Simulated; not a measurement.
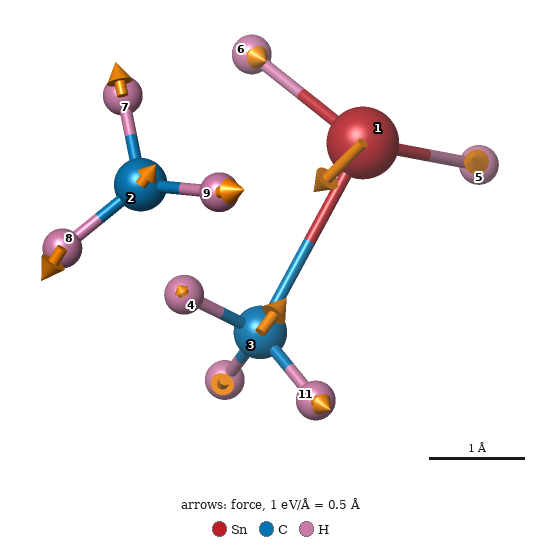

Starting geometry of C2H8Sn with the computed forces as orange arrows. Style: ball-and-stick. Shown from a free direction.

The reaction that was planned forms C2–H4 and breaks Sn1–C2, C3–H4 (atoms numbered from 1 in input order).

Method: RKS PBE0-D4/def2-SVP. (held fixed: the distance between atoms 2 (C) and 4 (H), the distance between atoms 1 (Sn) and 2 (C), the distance between atoms 3 (C) and 4 (H), counting from 1; force threshold 0.04 eV/Å; at most 150 steps)

### What follows when this structure is relaxed?

It isn't relaxed: the largest force vector, on the Sn atom, is 1.74 eV/Å. The final displacements have little in common with the starting forces (cosine between the two patterns 0.14). An H atom moves most after the best rigid fit: 1.06 Å. By element the largest moves are H 1.06 Å, Sn 0.63 Å, C 0.20 Å. Some distances before and after: C–Sn 2.289 → 2.169 Å, H–Sn 1.806 → 1.716 Å, C–H 1.071 → 1.092 Å, C–H 1.085 → 1.099 Å. Bond angles that change, for instance: C–Sn–H 102.7° → 118.8°, H–Sn–H 95.8° → 111.7°, C–Sn–H 107.8° → 118.7°. The energy falls by 20.7 kcal/mol in 13 geometry steps. The largest force component left free by the constraints goes from 1.4 to 0.0075 eV/Å.

Time and hardware: the PBE0-D4/def2-SVP run behind this (11 atoms in its input) took 2.2 min on 4 threads of Intel Xeon at 2.5 GHz. Command: `dft run in.yaml --threads 4 --pin off --events-out ev --progress --plain --max-ram 9574MiB`. The host was shared, so the time is rough. The program was a development build.
